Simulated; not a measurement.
# Simulated STM of 1 layer of NaI on W(100), part 2 of 3

What would an STM show on 1 layer of NaI on W(100) at several biases?

Plane-wave DFT, PBE-D3(BJ), built-in PAW (the session's first sound run).

So far, work function, upper face (eV): step 2 (relaxing the slab) 2.53.

### 3. Band densities for the images

This step: plane-wave DFT, PBE-D3(BJ), built-in PAW; Tersoff-Hamann images.

In the Tersoff-Hamann model the current follows the density of the states between the Fermi level and the bias, at the tip's place. That density is a faint tail, so the mesh is dense, empty bands are added and converged tightly, and narrow windows give the spectrum.

input.yaml reads:

```yaml
crystal:
  lattice:
    - [4.57498087, 0.0, 0.0]
    - [0.0, 4.57498087, 0.0]
    - [0.0, 0.0, 24.34]
  atoms:
    - { symbol: W, position: [0.0, 0.5, 0.3492193919] }
    - { symbol: W, position: [0.5, 0.0, 0.3492193919] }
    - { symbol: W, position: [0.0, 0.0, 0.4141331142] }
    - { symbol: W, position: [0.5, 0.5, 0.4141331142] }
    - { symbol: W, position: [0.0, 0.5, 0.4809437396] }
    - { symbol: W, position: [0.5, 0.0, 0.4809437396] }
    - { symbol: W, position: [0.0, 0.0, 0.5341145745] }
    - { symbol: W, position: [0.5, 0.5, 0.5388070956] }
    - { symbol: I, position: [0.5, 0.5, 0.6605095006] }
    - { symbol: Na, position: [0.0, 0.0, 0.6613081749] }
kpoints:
  mp_grid: { grid: [14, 14, 1] }
hamiltonian:
  xc: pbe
  dispersion: d3bj
scf:
  occupations: { method: fermi_dirac, width: 0.05 }
  convergence: { dr2_threshold: 1.0e-09 }
  n_extra_bands: 22
efield:
  axis: 3
  dipole_correction: true
  ramp_position: 0.97
  ramp_width: 0.06
output:
  band_densities:
    - { e_range: [-0.05, 0] }
    - { e_range: [-0.4, 0] }
    - { e_range: [-1.2, 0] }
    - { e_range: [0, 0.05] }
    - { e_range: [0, 0.4] }
    - { e_range: [0, 1.2] }
    - { e_range: [-2.0, -1.8] }
    - { e_range: [-1.8, -1.6] }
    - { e_range: [-1.6, -1.4] }
    - { e_range: [-1.4, -1.2] }
    - { e_range: [-1.2, -1.0] }
    - { e_range: [-1.0, -0.8] }
    - { e_range: [-0.8, -0.6] }
    - { e_range: [-0.6, -0.4] }
    - { e_range: [-0.4, -0.2] }
    - { e_range: [-0.2, 0.0] }
    - { e_range: [0.0, 0.2] }
    - { e_range: [0.2, 0.4] }
    - { e_range: [0.4, 0.6] }
    - { e_range: [0.6, 0.8] }
    - { e_range: [0.8, 1.0] }
    - { e_range: [1.0, 1.2] }
    - { e_range: [1.2, 1.4] }
    - { e_range: [1.4, 1.6] }
    - { e_range: [1.6, 1.8] }
    - { e_range: [1.8, 2.0] }
  band_residual_tolerance: 0.0001
  dos: { projected: true, e_range: [-5, 4] }
  write_potential: true
  write_density: true
  volumetric_format: npy
```

Command:

```bash
$ dft run input.yaml --threads 4 --pin off --max-ram 6144MiB --backend cpu --events-out ev --progress --plain --runs-dir out
```

Numbers of over 12 decimals in the logs are rounded to 6 here.

What it wrote:

```text
[...]
Crystal: 10 atoms, lattice volume = 509.447 Å³
Basis set: ecut = 420 eV, 9961 PW (Γ)
Bands: 91, of which v1, the nominal top of the filled ones, is band 69 counted from 1 (68 counted from 0)
Symmetry: 8 space group operations
[...]
k-points: 36 of 196
[...]
SCF iter   1: F=—  HF=-92073.838157 eV  |F-HF|=—  |Δ(HF+E_count)|=         —  Δρ=8.66e-3  dr2=5.46e0  ethr=1.77e-3  p=0.230 e·Å  D=8.15e-2 V/Å  ΔV_dip=-1.98 eV  dr2_dipole=1.23e0  V_vac-E_F(+/−)=2.54/4.52 eV  ⟨swp⟩=8.0  Hψ=13873  notcnv=0  defer=116
[...]
SCF iter  11: F=-92073.594193 eV  HF=-92073.594193 eV  |F-HF|=3.35e-10  |Δ(HF+E_count)|=   3.43e-9  Δρ=2.55e-7  dr2=6.75e-10  ethr=1.00e-12  p=0.184 e·Å  D=6.52e-2 V/Å  ΔV_dip=-1.59 eV  dr2_dipole=1.02e-11  V_vac-E_F(+/−)=2.54/4.13 eV  ⟨swp⟩=19.0  Hψ=15416  notcnv=0
[...]
SCF 1 converged in 11 iterations: F = -92073.594193 eV  dr2 = 6.75e-10
[...]
SCF converged after 11 iterations
Free energy (F): -92073.594193 eV
[...]
Internal energy: -92073.498198 eV  (E = F + TS)
E sigma→0 (E₀):  -92073.546196 eV
Entropy (-TS):   -0.095995 eV (-9.599 meV/atom)
Fermi energy:    4.327614 eV
Dipole field:    D = 0.065211 V/Å  (p = 0.183595 e·Å, saw-weighted, corrected)
Work function:   Φ+ = 2.5440 eV   Φ− = 4.1313 eV
[...]
--- Band table (eV; the first three rows and the last of 36) ---
  k-point 0: bands = [... 65 lower, 4.0028, 4.1155, 4.1155, 4.1568, 4.9960, 5.2814, 5.2814, 5.6932, ... 18 higher]
  k-point 1: bands = [... 65 lower, 3.9898, 4.1264, 4.1392, 4.2603, 4.8421, 5.3142, 5.4884, 5.5510, ... 18 higher]
  k-point 2: bands = [... 65 lower, 4.0337, 4.1554, 4.2460, 4.4459, 4.7996, 5.0638, 5.3360, 5.4657, ... 18 higher]
  k-point 35: bands = [... 65 lower, 3.9225, 3.9225, 3.9376, 4.1553, 4.5328, 4.8104, 5.3189, 5.4597, ... 18 higher]
--- Band densities, each state counted as filled ---
  window                                       electrons  max residual (eV)  cut levels
  e_range: [-0.05, 0]                           0.591837             5.6e-6           0
  e_range: [-0.4, 0]                            6.367347             5.6e-6           0
  e_range: [-1.2, 0]                           12.959184             5.6e-6           0
  e_range: [0, 0.05]                            0.367347             8.4e-6           0
  e_range: [0, 0.4]                             3.316327             4.8e-5           0
  e_range: [0, 1.2]                             9.510204             4.8e-5           0
  e_range: [-2, -1.8]                           1.816327             2.5e-6           0
  e_range: [-1.8, -1.6]                         1.571429             2.2e-6           0
  e_range: [-1.6, -1.4]                         1.959184             2.4e-6           0
  e_range: [-1.4, -1.2]                         1.244898             2.4e-6           0
  e_range: [-1.2, -1]                           1.306122             2.3e-6           0
  e_range: [-1, -0.8]                           1.081633             2.2e-6           0
  e_range: [-0.8, -0.6]                         1.622449             2.4e-6           0
  e_range: [-0.6, -0.4]                         2.581633             2.6e-6           0
  e_range: [-0.4, -0.2]                         3.612245             3.1e-6           0
  e_range: [-0.2, 0]                            2.755102             5.6e-6           0
  e_range: [0, 0.2]                             2.000000             4.6e-5           0
  e_range: [0.2, 0.4]                           1.316327             4.8e-5           0
  e_range: [0.4, 0.6]                           1.683673             4.2e-5           0
  e_range: [0.6, 0.8]                           1.459184             3.5e-5           0
  e_range: [0.8, 1]                             1.765306             3.5e-5           0
  e_range: [1, 1.2]                             1.285714             3.0e-5           0
  e_range: [1.2, 1.4]                           1.336735             3.5e-5           0
  e_range: [1.4, 1.6]                           2.265306             3.4e-5           0
  e_range: [1.6, 1.8]                           2.938776             3.3e-5           0
  e_range: [1.8, 2]                             1.387755             3.3e-5           0
```

Wall time 72 s (4 threads of Arm Neoverse V1, shared host); peak memory 2.3 GiB; 4.7 min of CPU time.

Numbers from this step:

```
energy at zero smearing        : -92073.5462 eV
work function, upper face      : 2.544 eV
work function, lower face      : 4.131 eV
dipole along the normal        : 0.1836 e·Å
decay constant at -0.05 V      : 0.7602 Å⁻¹
decay constant at -0.4 V       : 0.7968 Å⁻¹
decay constant at -1.2 V       : 0.8293 Å⁻¹
decay constant at +0.05 V      : 0.8042 Å⁻¹
decay constant at +0.4 V       : 0.7803 Å⁻¹
decay constant at +1.2 V       : 0.7251 Å⁻¹
step between the vacuum levels : -1.587 eV
```

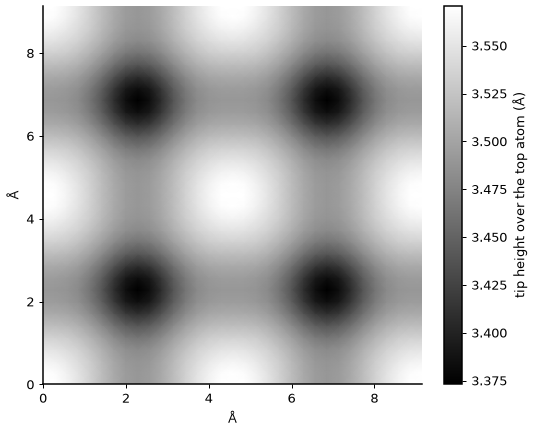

Tip height over the top atom over a1 and a2. Constant current at the density 3.390e-05 e/Å^3, sample bias +0.4 V. The cell is repeated, with its origin at the lower left corner.

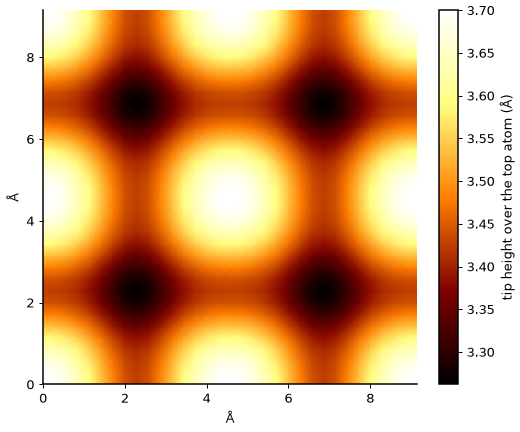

Tip height over the top atom over a1 and a2. Constant current at the density 1.253e-04 e/Å^3, sample bias +1.2 V. The cell is repeated, with its origin at the lower left corner.

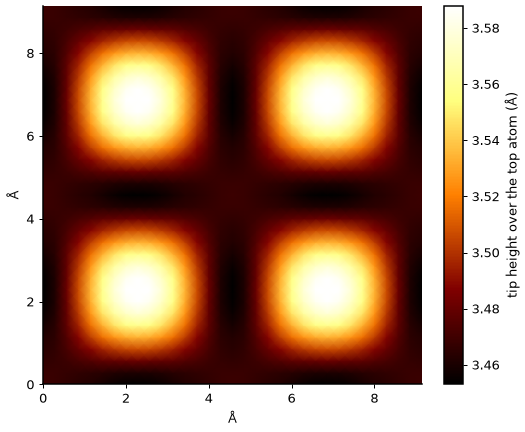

Tip height over the top atom over a1 and a2. Constant current at the density 6.240e-05 e/Å^3, sample bias -0.4 V. The cell is repeated, with its origin at the lower left corner.

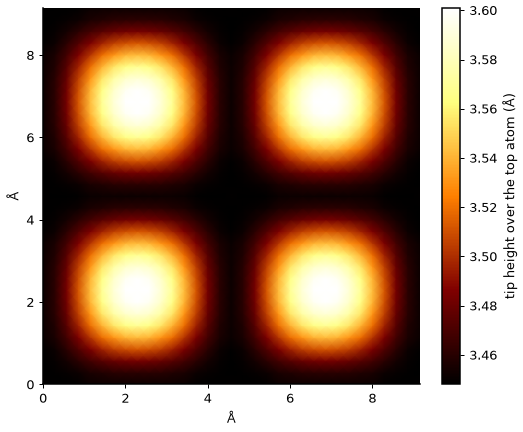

Tip height over the top atom over a1 and a2. Constant current at the density 7.499e-05 e/Å^3, sample bias -1.2 V. The cell is repeated, with its origin at the lower left corner.

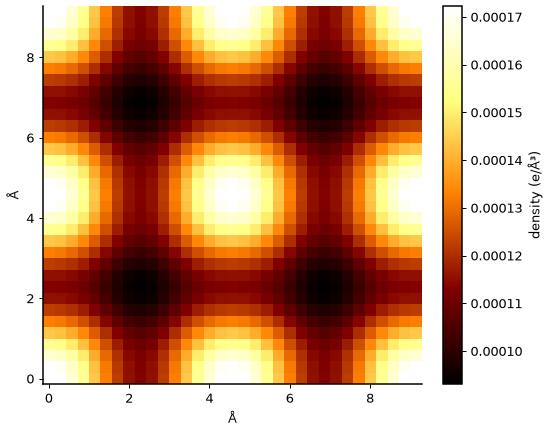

Density over a1 and a2. Constant height 3.5 Å over the top atom, sample bias +1.2 V. The cell is repeated, with its origin at the lower left corner.

The local density of states 4 A over the top atom by energy, zero at the Fermi level; values in e/(Å³ eV):

| energy (eV) | mean over the cell | over I (atom 9) | over Na (atom 10) |
| --- | --- | --- | --- |
| -1.90 | 1.7e-6 | 2.8e-6 | 9.4e-7 |
| -1.70 | 1.6e-6 | 3.2e-6 | 8.8e-7 |
| -1.50 | 2.4e-6 | 4.4e-6 | 1.5e-6 |
| -1.30 | 3.3e-6 | 6.2e-6 | 2.0e-6 |
| -1.10 | 2.5e-6 | 3.9e-6 | 1.9e-6 |
| -0.90 | 2.8e-6 | 3.1e-6 | 2.3e-6 |
| -0.70 | 4.5e-6 | 7.1e-6 | 3.4e-6 |
| -0.50 | 1.3e-5 | 1.5e-5 | 1.1e-5 |
| -0.30 | 8.8e-5 | 9.7e-5 | 8.5e-5 |
| -0.10 | 5.3e-5 | 6.1e-5 | 5.1e-5 |
| -0.03 | 3.8e-5 | 3.5e-5 | 4.3e-5 |
| 0.03 | 9.7e-6 | 1.0e-5 | 9.6e-6 |
| 0.10 | 4.2e-5 | 3.7e-5 | 4.7e-5 |
| 0.30 | 3.6e-5 | 3.1e-5 | 3.9e-5 |
| 0.50 | 6.0e-5 | 4.8e-5 | 6.4e-5 |
| 0.70 | 4.0e-5 | 4.0e-5 | 5.2e-5 |
| 0.90 | 4.0e-5 | 2.0e-5 | 8.5e-5 |
| 1.10 | 8.6e-5 | 6.8e-5 | 1.1e-4 |
| 1.30 | 0.00162 | 0.00154 | 0.00172 |
| 1.50 | 0.00533 | 0.00513 | 0.00562 |
| 1.70 | 0.00397 | 0.00391 | 0.00416 |
| 1.90 | 0.00145 | 0.00144 | 0.00153 |

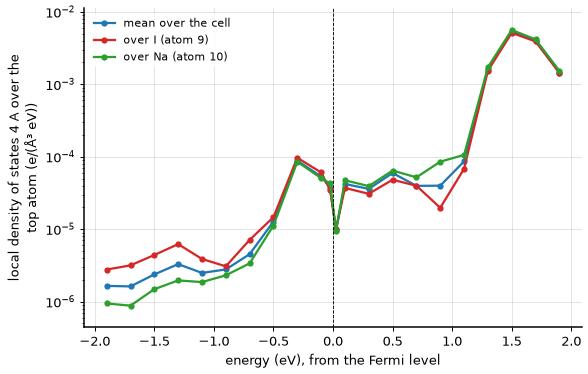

Local density of states 4 A over the top atom, plotted against energy.

States from 0 to 0.05 eV. Table of planar mean of the window's density by height over the top atom:

| height over the top atom (Å) | planar mean of the window's density (e/Å³) |
| --- | --- |
| 1.50 | 4.1e-5 |
| 1.75 | 2.4e-5 |
| 2.00 | 1.5e-5 |
| 2.25 | 9.2e-6 |
| 2.50 | 5.8e-6 |
| 2.75 | 3.7e-6 |
| 3.00 | 2.4e-6 |
| 3.25 | 1.6e-6 |
| 3.50 | 1.1e-6 |
| 3.75 | 7.2e-7 |
| 4.00 | 4.8e-7 |
| 4.25 | 3.2e-7 |
| 4.50 | 2.2e-7 |
| 4.75 | 1.4e-7 |
| 5.00 | 9.7e-8 |
| 5.25 | 6.4e-8 |
| 5.50 | 4.2e-8 |
| 5.75 | 2.8e-8 |
| 6.00 | 1.8e-8 |
| 6.25 | 1.2e-8 |
| 6.50 | 7.4e-9 |
| 6.75 | 4.6e-9 |

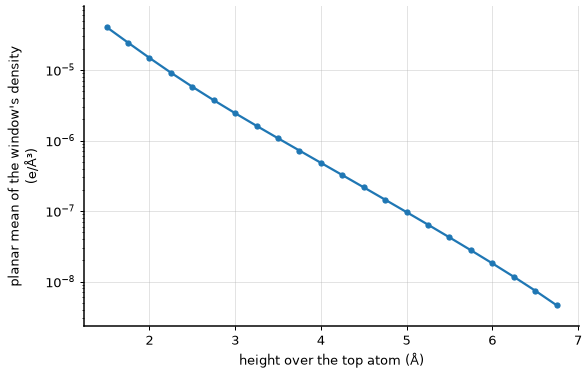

Planar mean of the window's density against height over the top atom.

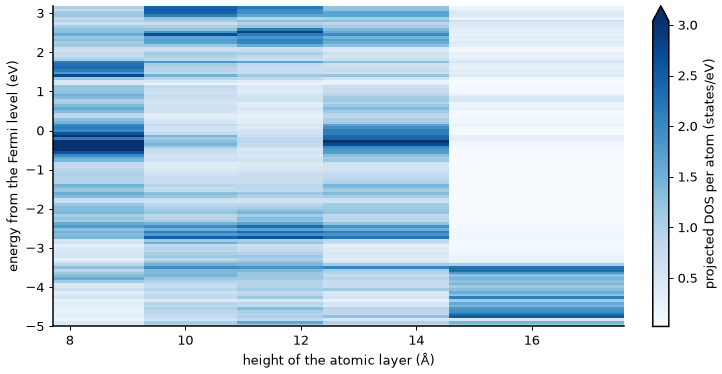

Projected DOS per atom over height of the atomic layer and energy from the Fermi level. Layers: W2 W2 W2 W2 NaI from below.

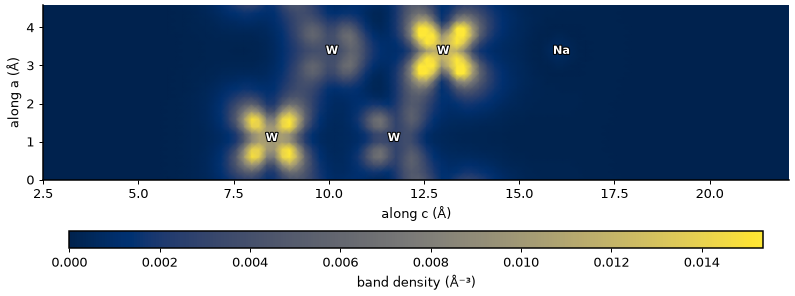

Band density in the ca plane at fractional y = 0.000, with atoms of W and Na within 0.2 Å of it. The map starts off the cell's origin, so that atoms lie inside it. The far vacuum is left out of the map.

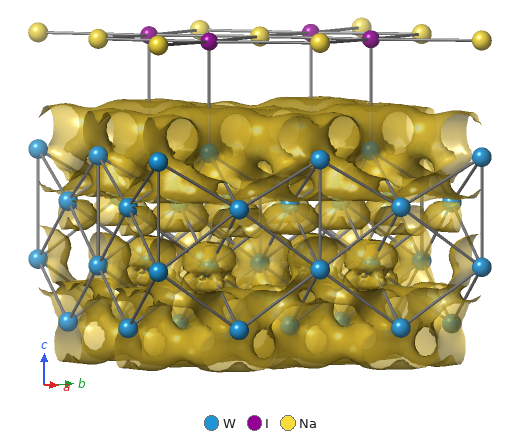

Surface of band density = 0.0032 Å⁻³, which holds about 70 % of the integral of its size. 2×2×1 cells are drawn.

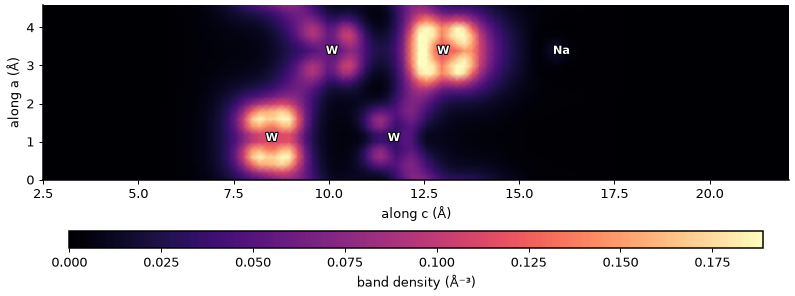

Band density in the ca plane at fractional y = 0.000, with atoms of W and Na within 0.2 Å of it. The map starts off the cell's origin, so that atoms lie inside it. The far vacuum is left out of the map.

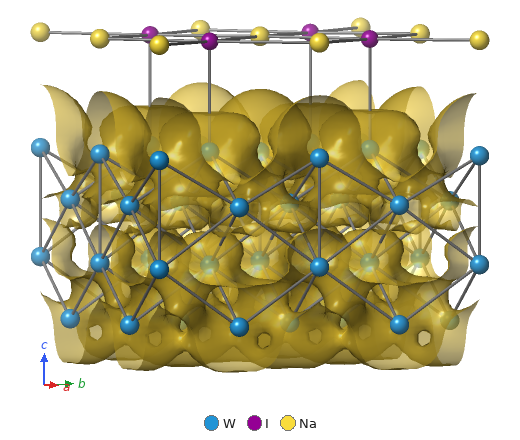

Surface of band density = 0.032 Å⁻³, which holds about 70 % of the integral of its size. 2×2×1 cells are drawn.

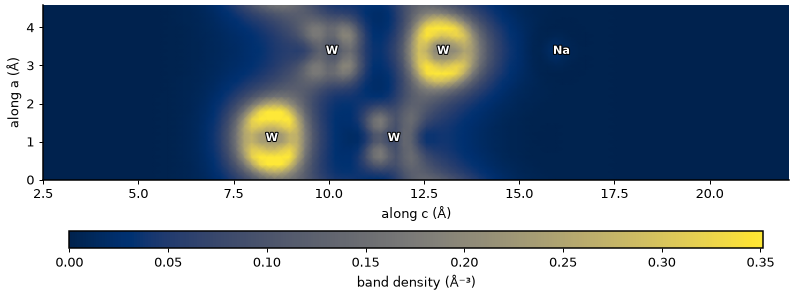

Band density in the ca plane at fractional y = 0.000, with atoms of W and Na within 0.2 Å of it. The map starts off the cell's origin, so that atoms lie inside it. The far vacuum is left out of the map.

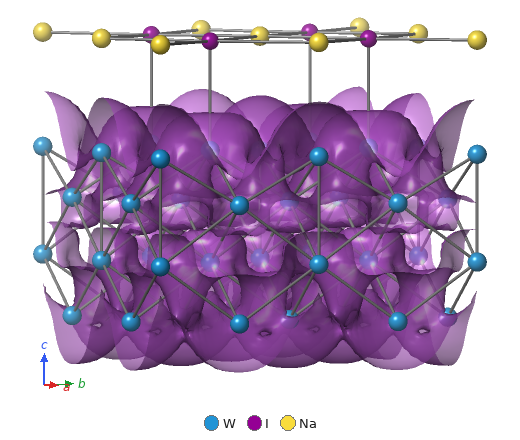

Surface of band density = 0.062 Å⁻³, which holds about 70 % of the integral of its size. 2×2×1 cells are drawn.

By hand: a state at energy E under a flat barrier decays with κ = 0.512 √(barrier in eV) Å⁻¹. For the window at +0.05 V the mean barrier is 2.54 − (+0.03) = 2.52 eV, so κ = 0.81 Å⁻¹ for states at the zone centre; the fit gives 0.80 Å⁻¹. The two agree.

Over the biases and setpoints the corrugation runs from 0.10 to 0.45 Å.

### 4. Another functional: hamiltonian.xc = "lda"

This step: plane-wave DFT, LDA, built-in PAW; Tersoff-Hamann images, but for the change named below.

The geometry is kept and the functional is LDA; other changes against the main runs: but for the change named below files and no dispersion term, which doesn't act on the electrons.

input.yaml, the sections that differ from step 3:

```yaml
hamiltonian:
  xc: lda
output:
  band_densities: [{ e_range: [-0.4, 0] }, { e_range: [0, 0.4] }]
  write_potential: true
  write_density: true
  volumetric_format: npy
# crystal, kpoints, scf, efield: as in step 3
```

What it wrote:

```text
[...]
Crystal: 10 atoms, lattice volume = 509.447 Å³
Basis set: ecut = 420 eV, 9961 PW (Γ)
Bands: 91, of which v1, the nominal top of the filled ones, is band 69 counted from 1 (68 counted from 0)
Symmetry: 8 space group operations
[...]
k-points: 36 of 196
[...]
SCF iter   1: F=—  HF=-89851.692566 eV  |F-HF|=—  |Δ(HF+E_count)|=         —  Δρ=9.63e-3  dr2=5.48e0  ethr=1.77e-3  p=0.230 e·Å  D=8.15e-2 V/Å  ΔV_dip=-1.98 eV  dr2_dipole=1.15e0  V_vac-E_F(+/−)=2.91/4.90 eV  ⟨swp⟩=8.2  Hψ=14118  notcnv=0  defer=97
[...]
SCF iter  11: F=-89851.387489 eV  HF=-89851.387489 eV  |F-HF|=1.46e-11  |Δ(HF+E_count)|=   2.76e-9  Δρ=3.16e-7  dr2=9.86e-10  ethr=1.00e-12  p=0.181 e·Å  D=6.43e-2 V/Å  ΔV_dip=-1.57 eV  dr2_dipole=1.46e-12  V_vac-E_F(+/−)=2.85/4.42 eV  ⟨swp⟩=14.7  Hψ=13027  notcnv=0
SCF 1 converged in 11 iterations: F = -89851.387489 eV  dr2 = 9.86e-10
[...]
SCF converged after 11 iterations
Free energy (F): -89851.387489 eV
[...]
Internal energy: -89851.290456 eV  (E = F + TS)
E sigma→0 (E₀):  -89851.338973 eV
Entropy (-TS):   -0.097033 eV (-9.703 meV/atom)
Fermi energy:    4.006436 eV
Dipole field:    D = 0.064330 V/Å  (p = 0.181113 e·Å, saw-weighted, corrected)
Work function:   Φ+ = 2.8525 eV   Φ− = 4.4183 eV
[...]
--- Band table (eV; the first three rows and the last of 36) ---
  k-point 0: bands = [... 65 lower, 3.6512, 3.8016, 3.8016, 3.8325, 4.6676, 4.9690, 4.9690, 5.4022, ... 18 higher]
  k-point 1: bands = [... 65 lower, 3.6543, 3.7881, 3.8185, 3.9451, 4.5169, 5.0005, 5.1888, 5.2351, ... 18 higher]
  k-point 2: bands = [... 65 lower, 3.7119, 3.8252, 3.9113, 4.1284, 4.4712, 4.7611, 5.0291, 5.1467, ... 18 higher]
  k-point 35: bands = [... 65 lower, 3.6333, 3.6333, 3.6474, 3.8631, 4.2041, 4.5319, 5.0272, 5.1446, ... 18 higher]
--- Band densities, each state counted as filled ---
  window                                       electrons  max residual (eV)  cut levels
  e_range: [-0.4, 0]                            6.469388             3.8e-6           0
  e_range: [0, 0.4]                             3.275510             6.1e-5           0
```

Wall time 68 s (4 threads); peak memory 2.3 GiB.

This step gave:

```yaml
energy_at_zero_smearing: -89851.3390 eV
work_function_upper_face: 2.852 eV
work_function_lower_face: 4.418 eV
dipole_along_the_normal: 0.1811 e·Å
decay_constant_at_minus_0p4_v: 0.8673 Å⁻¹
decay_constant_at_plus_0p4_v: 0.8525 Å⁻¹
step_between_the_vacuum_levels: -1.566 eV
```

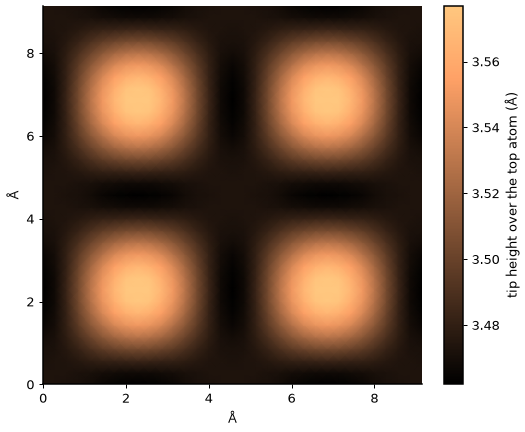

Tip height over the top atom over a1 and a2. Constant current at the density 5.353e-05 e/Å^3, sample bias -0.4 V. The cell is repeated, with its origin at the lower left corner.

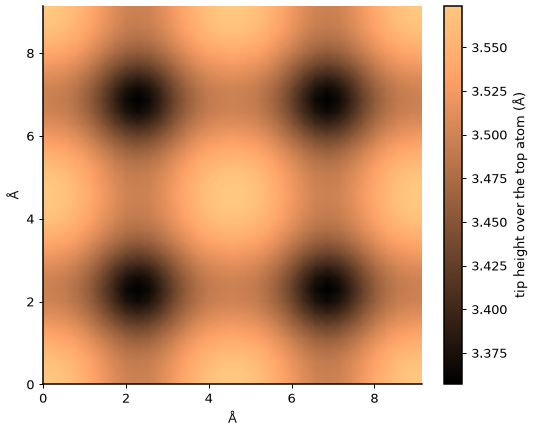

Tip height over the top atom over a1 and a2. Constant current at the density 2.784e-05 e/Å^3, sample bias +0.4 V. The cell is repeated, with its origin at the lower left corner.

The work function comes to 2.85 eV, +0.31 eV from the first level.

(Part 2 of 3 ends here.)

[Logs are printed without paths, hosts, clocks, repeated set-up lines and the standing remarks that a program may print on its own settings, such as how far it seeks lower states.]

[Hosts, paths, dates, database ids (printed as entryN), source tags and the programs' standing remarks are cut or masked in the printed files.]
